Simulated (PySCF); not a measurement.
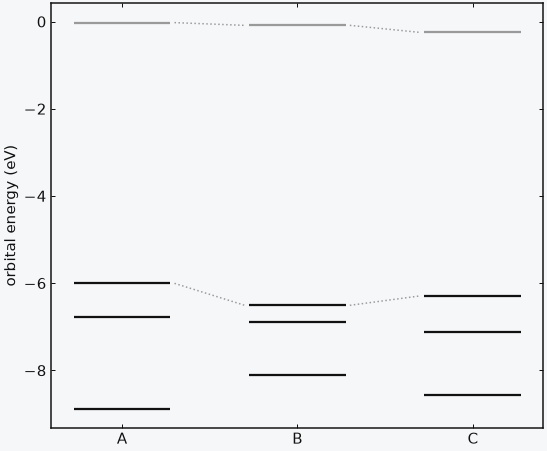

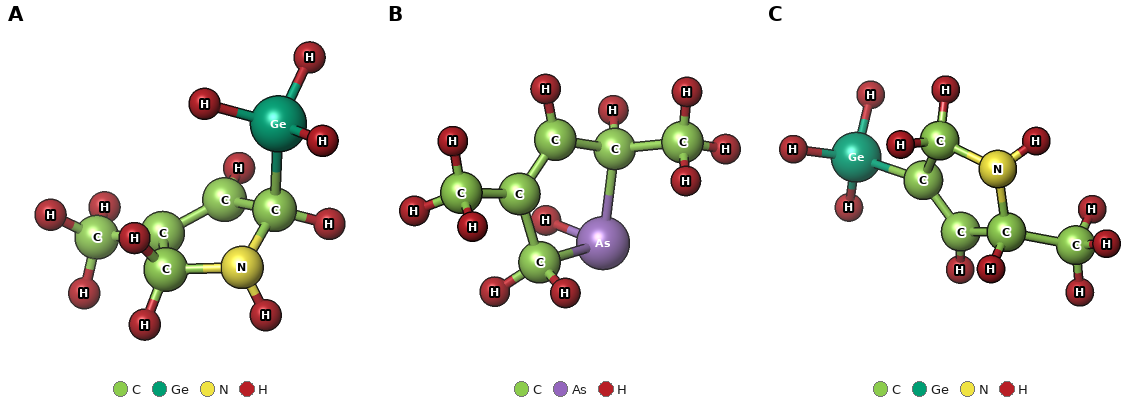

Related molecules: A is C₅H₁₁GeN, SMILES CC1=C[C@@H]([GeH3])NC1, singlet; B is C₆H₁₁As, SMILES CC1=C[C@@H](C)[AsH]C1; C is C₅H₁₁GeN, SMILES C[C@@H]1C=[C]([GeH3])CN1, singlet. Frontier orbital energies, B3LYP/def2-SVPD in PySCF, at a GFN2-xTB geometry (no frequency check); drawn are at most three filled levels and, in grey, the LUMO with any level within 0.03 eV of it; dotted lines join the HOMOs and the LUMOs.

Q: What does the change do to the frontier levels?

A: From A to B the HOMO falls by 0.50 eV and the LUMO falls by 0.06 eV, so the separation goes from 5.98 to 6.42 eV. From A to C the HOMO falls by 0.29 eV and the LUMO falls by 0.22 eV, so the separation goes from 5.98 to 6.04 eV.

Caveats, for all or some of the runs: the tight-binding geometry is rougher than a DFT one and adds to the error.

Run times: 3 timed runs behind this (TDDFT B3LYP/def2-SVPD; inputs of 18 atoms) took 1.8 to 2.1 min of wall time each, on one thread of Arm Neoverse N1. The hosts were shared, so the times are rough.
